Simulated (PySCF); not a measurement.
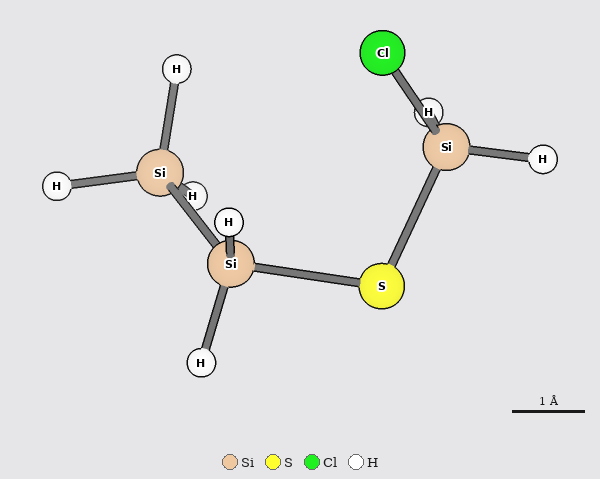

*The starting structure (ball-and-stick view, seen at a tilt).*

Bond lengths as drawn: Cl–Si 2.02 Å, H–Si 1.41 to 1.48 Å, Si–Si 2.28 Å and S–Si 2.16 to 2.18 Å.

# Si$_{3}$H$_{7}$SCl: geometry relaxation

System: Si$_{3}$H$_{7}$SCl.
Method: PBE0-D3(BJ)/def2-SVP geometry optimisation, gas phase (PySCF 2.14.0).

It belongs to a series of runs on one base structure; here: terminal Si group replaced by H.

### Input file
```
{"job": {"xc": "PBE0", "basis": "def2-SVP", "d3": "d3bj", "grid": 1, "shake": 0.01, "kind": "geom"}, "charge": 0, "multiplicity": 1}
Si    -1.943160     0.335260     0.172080
Si    -0.505120    -1.436580     0.172040
S      1.279330    -1.009270    -1.000290
Si     2.168640     0.773810    -0.175720
Cl     1.870980     0.856590     1.819090
H     -1.584830     1.403120     1.128180
H     -2.040170     1.008760    -1.143280
H     -3.287260    -0.101720     0.525220
H      0.006380    -1.830090     1.505270
H     -0.931840    -2.645560    -0.507120
H      3.540550     0.690020    -0.472800
H      1.466180     1.927390    -0.737550
```

The first line tells a small driver script what to run in PySCF; the rest is the geometry in Å.

Run as:
```bash
OMP_NUM_THREADS=1 python <driver script> task.json out
```

### Log
```
step   0  E = -1729.96754040  max force = 0.038196
step   1  E = -1729.97746274  max force = 0.007831
step   2  E = -1729.97828899  max force = 0.002353
step   3  E = -1729.97862070  max force = 0.002159
step   4  E = -1729.97884057  max force = 0.002414
step   5  E = -1729.97894158  max force = 0.001272
step   6  E = -1729.97899398  max force = 0.000384
step   7  E = -1729.97900729  max force = 0.000437
optimisation converged
```

### Trajectory as extended XYZ (Å, eV, eV/Å), 8 frames, from step=0 to step=7
```
12
Properties=species:S:1:pos:R:3:forces:R:3 step=0 energy=-47074.81454
Si   -1.9432    0.3353    0.1721   -0.2809   0.7085  -0.1249
Si   -0.5051   -1.4366    0.1720    1.4810   0.1815   0.0884
S     1.2793   -1.0093   -1.0003    0.2168   0.1373  -0.0892
Si    2.1686    0.7738   -0.1757   -1.9641  -0.7996  -0.5367
Cl    1.8710    0.8566    1.8191   -0.0629   0.0731   1.1340
H    -1.5848    1.4031    1.1282    0.3051   0.0897   0.3011
H    -2.0402    1.0088   -1.1433    0.1131  -0.0725  -0.3507
H    -3.2873   -0.1017    0.5252   -0.7193  -0.3232   0.2104
H     0.0064   -1.8301    1.5053   -0.2143   0.0140   0.3480
H    -0.9318   -2.6456   -0.5071   -0.5546  -0.5697  -0.3723
H     3.5406    0.6900   -0.4728    1.6911   0.0412  -0.3960
H     1.4662    1.9274   -0.7376   -0.0108   0.5196  -0.2122
12
Properties=species:S:1:pos:R:3:forces:R:3 step=1 energy=-47075.08454
Si   -1.9188    0.3363    0.1464    0.1123  -0.0325  -0.0341
Si   -0.3926   -1.4492    0.1720   -0.2050  -0.0680  -0.0076
S     1.3783   -1.0491   -1.0152   -0.1206  -0.0039   0.1396
Si    2.0469    0.7914   -0.1779    0.4027  -0.0362   0.2360
Cl    1.7695    0.8706    1.8924    0.0045  -0.0337  -0.3322
H    -1.4477    1.3654    1.1170   -0.0187   0.0853  -0.0072
H    -1.9442    0.9057   -1.2328   -0.0329   0.0548  -0.0241
H    -3.2919   -0.1183    0.5237    0.0190  -0.0291   0.0158
H    -0.0464   -1.8056    1.5796    0.0724  -0.0365  -0.0408
H    -0.9854   -2.6433   -0.5026    0.0279   0.0062   0.0096
H     3.5119    0.8109   -0.4693   -0.1326   0.0984   0.0543
H     1.3847    1.9944   -0.7410   -0.1290  -0.0047  -0.0092
12
Properties=species:S:1:pos:R:3:forces:R:3 step=2 energy=-47075.10703
Si   -1.8857    0.3533    0.1356    0.0540   0.0132  -0.0122
Si   -0.4011   -1.4672    0.1802   -0.0871   0.0139   0.0006
S     1.3840   -1.0774   -0.9866    0.0402  -0.0150   0.0498
Si    2.0398    0.7808   -0.1724    0.0434   0.0184   0.1047
Cl    1.7783    0.8490    1.8898    0.0310  -0.0221  -0.1210
H    -1.4123    1.3948    1.0962   -0.0115   0.0184  -0.0274
H    -1.9130    0.9221   -1.2466   -0.0116   0.0014   0.0064
H    -3.2618   -0.0872    0.5173   -0.0012  -0.0139   0.0156
H    -0.0451   -1.8337    1.5819    0.0125  -0.0257  -0.0080
H    -0.9966   -2.6559   -0.4993    0.0044   0.0110  -0.0031
H     3.4898    0.8884   -0.4853   -0.0355   0.0146   0.0055
H     1.2882    1.9422   -0.7187   -0.0385  -0.0142  -0.0108
12
Properties=species:S:1:pos:R:3:forces:R:3 step=3 energy=-47075.11605
Si   -1.8546    0.3700    0.1168   -0.0076   0.0145   0.0032
Si   -0.4067   -1.4785    0.1919    0.0098   0.0435  -0.0118
S     1.4008   -1.1073   -0.9478    0.0899  -0.0278   0.0036
Si    2.0213    0.7739   -0.1599   -0.1110   0.0114   0.0025
Cl    1.8423    0.8182    1.9035    0.0149   0.0005   0.0248
H    -1.3805    1.4264    1.0605    0.0070  -0.0028  -0.0097
H    -1.8765    0.9247   -1.2711   -0.0022  -0.0213  -0.0005
H    -3.2356   -0.0550    0.5014    0.0024   0.0014   0.0125
H    -0.0609   -1.8540    1.5935   -0.0216  -0.0101   0.0097
H    -1.0068   -2.6597   -0.4948   -0.0148   0.0088  -0.0091
H     3.4455    0.9628   -0.5292    0.0258  -0.0117  -0.0307
H     1.1761    1.8876   -0.6725    0.0074  -0.0064   0.0055
12
Properties=species:S:1:pos:R:3:forces:R:3 step=4 energy=-47075.12204
Si   -1.8123    0.3880    0.0977   -0.0421   0.0237   0.0141
Si   -0.4073   -1.4910    0.2006    0.0581   0.0336  -0.0181
S     1.4303   -1.1461   -0.9006    0.0790  -0.0226  -0.0152
Si    1.9864    0.7671   -0.1453   -0.1241  -0.0080  -0.0663
Cl    1.8998    0.8046    1.9195    0.0068   0.0154   0.0996
H    -1.3261    1.4524    1.0262    0.0063  -0.0176  -0.0002
H    -1.8238    0.9243   -1.2973   -0.0027  -0.0272  -0.0049
H    -3.1998   -0.0125    0.4866    0.0045   0.0074   0.0088
H    -0.0905   -1.8772    1.6063   -0.0345   0.0000   0.0153
H    -1.0199   -2.6587   -0.4975   -0.0202   0.0074  -0.0089
H     3.3778    1.0362   -0.5807    0.0387  -0.0146  -0.0356
H     1.0498    1.8223   -0.6232    0.0303   0.0025   0.0112
12
Properties=species:S:1:pos:R:3:forces:R:3 step=5 energy=-47075.12479
Si   -1.8036    0.3935    0.0905   -0.0255   0.0149   0.0081
Si   -0.4073   -1.4920    0.2021    0.0494   0.0163  -0.0183
S     1.4503   -1.1644   -0.8738    0.0249  -0.0084   0.0044
Si    1.9791    0.7636   -0.1389   -0.0544  -0.0124  -0.0564
Cl    1.9382    0.8155    1.9282   -0.0021   0.0111   0.0654
H    -1.3142    1.4592    1.0149    0.0053  -0.0084   0.0019
H    -1.8136    0.9193   -1.3082   -0.0054  -0.0155  -0.0039
H    -3.1914   -0.0020    0.4829    0.0046   0.0018   0.0071
H    -0.1174   -1.8838    1.6124   -0.0219   0.0025   0.0102
H    -1.0277   -2.6510   -0.5041   -0.0101   0.0048  -0.0073
H     3.3566    1.0525   -0.6093    0.0180  -0.0114  -0.0176
H     1.0155    1.7988   -0.6043    0.0171   0.0047   0.0065
12
Properties=species:S:1:pos:R:3:forces:R:3 step=6 energy=-47075.12621
Si   -1.8059    0.3951    0.0921    0.0051   0.0032  -0.0004
Si   -0.4066   -1.4891    0.1995    0.0115  -0.0017  -0.0061
S     1.4648   -1.1754   -0.8569   -0.0171  -0.0003   0.0197
Si    1.9830    0.7610   -0.1396    0.0175  -0.0026  -0.0177
Cl    1.9428    0.8396    1.9297   -0.0059   0.0002   0.0023
H    -1.3140    1.4587    1.0173    0.0048   0.0046  -0.0047
H    -1.8229    0.9167   -1.3078   -0.0083   0.0002  -0.0014
H    -3.1901   -0.0050    0.4917    0.0028  -0.0039   0.0058
H    -0.1398   -1.8857    1.6136   -0.0038  -0.0007   0.0015
H    -1.0330   -2.6406   -0.5143    0.0027   0.0020  -0.0045
H     3.3618    1.0394   -0.6171   -0.0048  -0.0031   0.0050
H     1.0242    1.7945   -0.6158   -0.0046   0.0021   0.0004
12
Properties=species:S:1:pos:R:3:forces:R:3 step=7 energy=-47075.12657
Si   -1.8019    0.3979    0.0938    0.0081  -0.0003  -0.0006
Si   -0.4062   -1.4893    0.1983   -0.0045  -0.0051   0.0036
S     1.4706   -1.1826   -0.8487   -0.0136   0.0007   0.0107
Si    1.9822    0.7588   -0.1414    0.0225   0.0026  -0.0037
Cl    1.9303    0.8510    1.9278   -0.0024  -0.0018  -0.0097
H    -1.3040    1.4614    1.0157    0.0027   0.0056  -0.0069
H    -1.8276    0.9173   -1.3067   -0.0075   0.0021  -0.0005
H    -3.1833   -0.0027    0.5023    0.0010  -0.0026   0.0050
H    -0.1480   -1.8888    1.6132   -0.0017  -0.0024  -0.0005
H    -1.0358   -2.6367   -0.5197    0.0048   0.0013  -0.0030
H     3.3633    1.0340   -0.6144   -0.0057   0.0007   0.0083
H     1.0250    1.7890   -0.6278   -0.0037  -0.0008  -0.0028
```

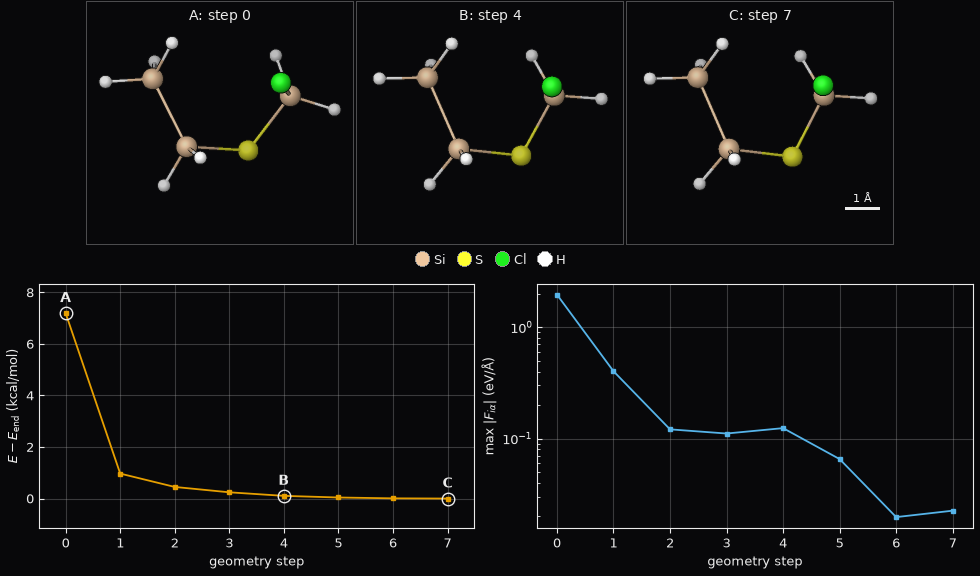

*Frames of the relaxation (ball-and-stick view, seen on its broad side) above the curves, on which the letters mark them (steps are counted from 0).*

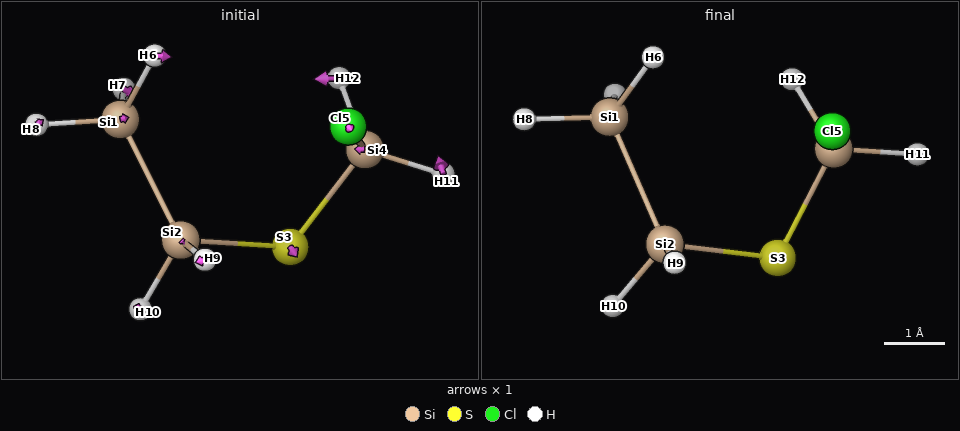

*Before (left) and after (right) the relaxation, at one scale (ball-and-stick view, seen on its broad side). The pink arrows give the displacements, at true length.*

The energy falls by 7.20 kcal/mol in 7 geometry steps. The largest force component goes from 2 to 0.022 eV/Å. The atom that moves furthest after the best rigid fit is H12 (0.48 Å). Largest moves by element: H 0.48 Å, S 0.26 Å, Si 0.19 Å, Cl 0.15 Å. Distances before and after: Si4–H11 1.406 → 1.486 Å, Si1–Si2 2.282 → 2.350 Å, Si4–Cl5 2.019 → 2.072 Å, Si2–H10 1.451 → 1.493 Å. Among the angles that change: Si1–Si2–H10 117.5° → 110.2°, Si2–S3–Si4 107.1° → 100.2°, S3–Si2–H9 104.7° → 110.2°. (Atoms are counted from 1 in the order of the input.)

### Results in brief

| quantity | value |
| --- | --- |
| outcome | converged |
| total energy | −1729.979007 hartree |
| dipole moment | 1.08 D |
| point group | C1 |
| hardware | 1 CPU thread, shared host |
| wall time | 61 s |
| peak memory | 0.54 GiB |

Hardware used: one thread of Arm Neoverse V1. The machine was shared with other jobs.
